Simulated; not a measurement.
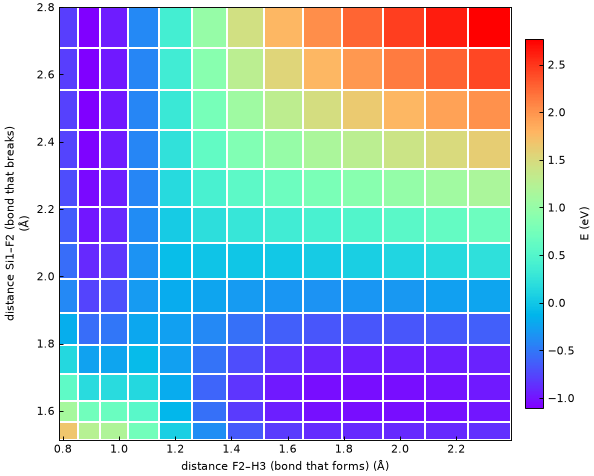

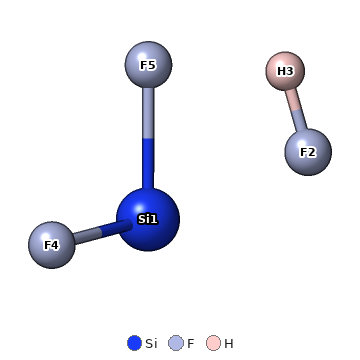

Energy landscape of the reacting system F3HSi. The first coordinate is: distance F2–H3 (bond that forms); the second: distance Si1–F2 (bond that breaks). Relaxed at each point: all other coordinates. The scan uses a 13 × 13 grid. Points are written as (first, second). All energies are given in eV relative to a guessed transition structure relaxed with its forming and breaking bonds held. Energies and slopes of some neighbouring points disagree (a jump in structure or state, or too coarse a mesh). The reference is spin-restricted, so regions where a bond is pulled apart into radicals lie too high. All numbers below come from RHF/def2-SVP.

Drawn: one coloured cell a grid point. The second picture is the structure at the lowest point.

Describe this landscape.

Answer. The lowest grid point is at (0.886 Å, 2.615 Å), −1.10 eV from a guessed transition structure relaxed with its forming and breaking bonds held. Some other grid points that lie below all their computed neighbours, which need not make them true minima: (1.866 Å, 1.667 Å) (0.06 eV higher). The highest grid point, (2.319 Å, 2.739 Å), lies 3.87 eV above the lowest.

The input of one point:

```yaml
crystal:
  periodic: [false, false, false]
  atoms:
    - { symbol: Si, position_ang: [-1.08688, 0.375206, 0.661411] }
    - { symbol: F, position_ang: [0.417234, -1.288327, -0.683403] }
    - { symbol: H, position_ang: [0.875065, -0.671955, -1.125527] }
    - { symbol: F, position_ang: [0.168673, 0.354556, 1.676444] }
    - { symbol: F, position_ang: [-0.374092, 1.230525, -0.528927] }
basis:
  gaussian: { orbitals: def2-SVP }
hamiltonian:
  xc: hf
output:
  forces: true
relax:
  f_tol: 0.02
  max_steps: 50
  escape_saddle: false
  constraints: [{ distance: [1, 2] }, { distance: [0, 1] }]
scf:
  lower_state_search: "off"
```

Each point was launched as `dft run input.yaml --threads 1 --pin off --max-ram 2560MiB --backend cpu --events-out ev --progress --plain --runs-dir out`. Time for the 169 points that were run: 8.8 min on 1 thread of Arm Neoverse V2, with other jobs on the host.
